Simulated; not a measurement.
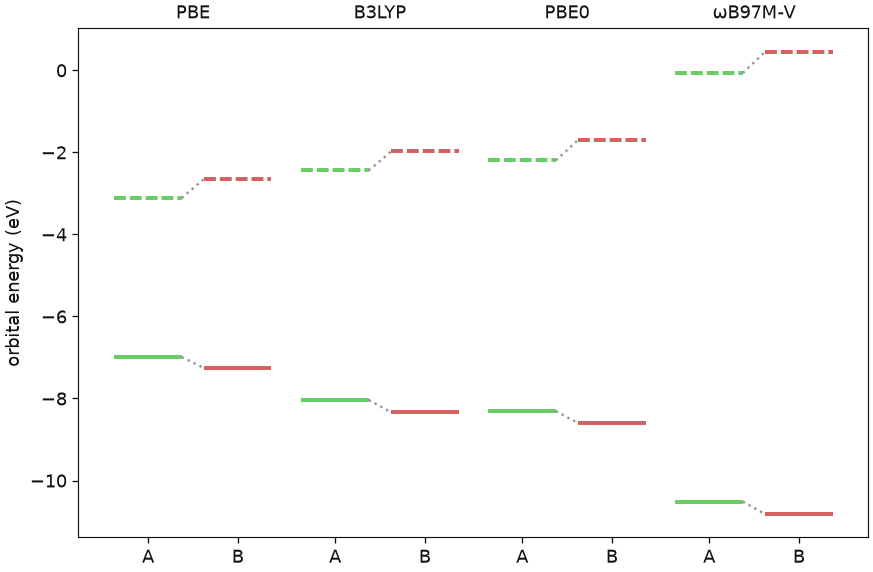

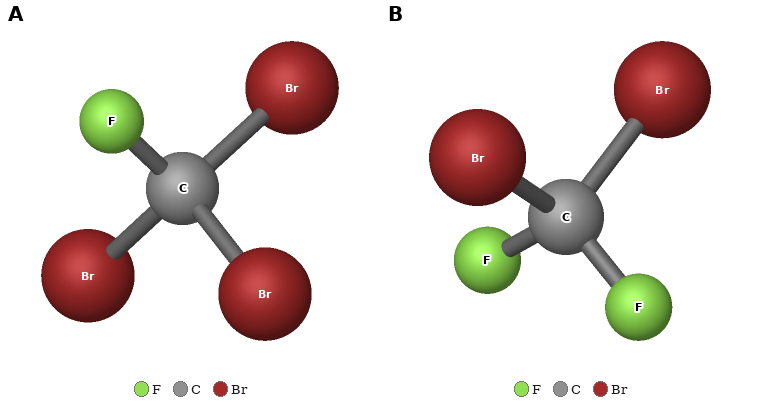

One change: A, CBr₃F (SMILES FC(Br)(Br)Br), becomes B, CBr₂F₂ (SMILES FC(F)(Br)Br). Br on C is replaced by F. HOMO (solid) and LUMO (dashed) computed in def2-TZVPP at PBE0-D4/def2-TZVP geometries, both minima by their frequencies, gas phase. Empty levels above zero depend strongly on the basis.

Q: What does the change do to HOMO and LUMO?

A: PBE: the HOMO falls by 0.27 eV, the LUMO rises by 0.47 eV, and the separation goes from 3.88 to 4.61 eV. B3LYP: the HOMO falls by 0.30 eV, the LUMO rises by 0.46 eV, and the separation goes from 5.59 to 6.36 eV. PBE0: the HOMO falls by 0.29 eV, the LUMO rises by 0.50 eV, and the separation goes from 6.11 to 6.91 eV. ωB97M-V: the HOMO falls by 0.31 eV, the LUMO rises by 0.52 eV, and the separation goes from 10.44 to 11.28 eV.

Q: Do the functionals agree on the effect?

A: They agree on the direction for both levels; the HOMO shift lies between −0.31 and −0.27 eV and the LUMO shift between 0.46 and 0.52 eV, while the separations themselves differ by up to 6.7 eV between functionals.
